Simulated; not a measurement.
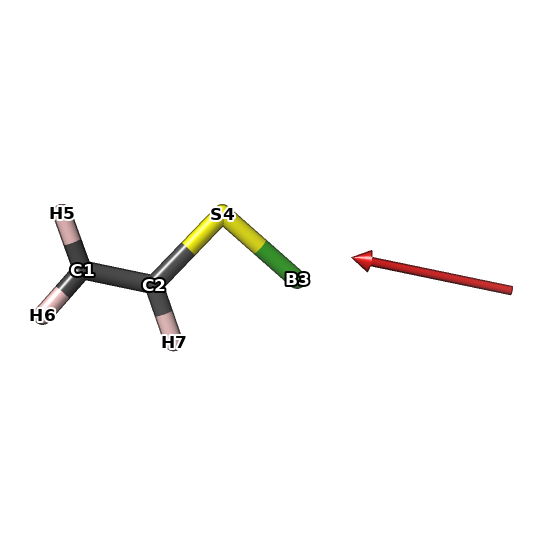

The arrow beside the molecule shows the direction of the dipole moment, from the negative to the positive end (its length means nothing). The computed structure is the end point of a PBE0-D4/def2-TZVP optimisation. No frequency run is at hand to confirm it as a minimum. Level of theory: RKS PBE0-D4/def2-TZVP.

How large is the dipole moment?

2.61 D; it points from the side of B3 to the side of H5, H6 (the outermost atoms at the two ends).

The PBE0-D4/def2-TZVP run behind this (7 atoms in its input) took 19 s on 2 threads of AMD EPYC 7R43. The host was shared, so the time is rough. The program was a development build.
